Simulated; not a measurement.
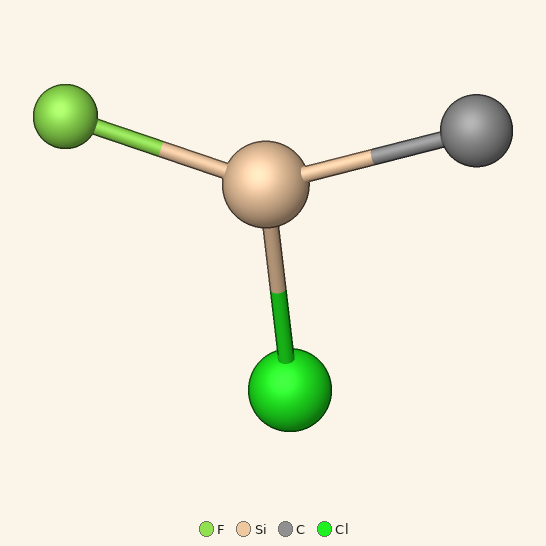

Ball-and-stick drawing of a structure. Every bond is drawn as one stick, whatever its order.

The geometry was computed by an optimisation with PBE-D4/def2-SVP. No frequency run is at hand to confirm it as a minimum.

What is the molecular formula?

Answer. CClFSi, 4 atoms: 1 carbon, 1 chlorine, 1 fluorine and 1 silicon.

What is the point group of this geometry?

Answer. Cs.

How many bonds of each kind are drawn?

Answer. 1 F–Si, 1 C–Si, 1 Cl–Si. Sticks follow a distance rule.

How many sets of symmetry-equivalent atoms are there?

Answer. 4: 1 F, 1 Si, 1 C, 1 Cl.

The calculation behind this (4 atoms in its input) took 20 s (wall time) on 2 threads of Arm Neoverse V2. The host was shared, and the program was a development build.
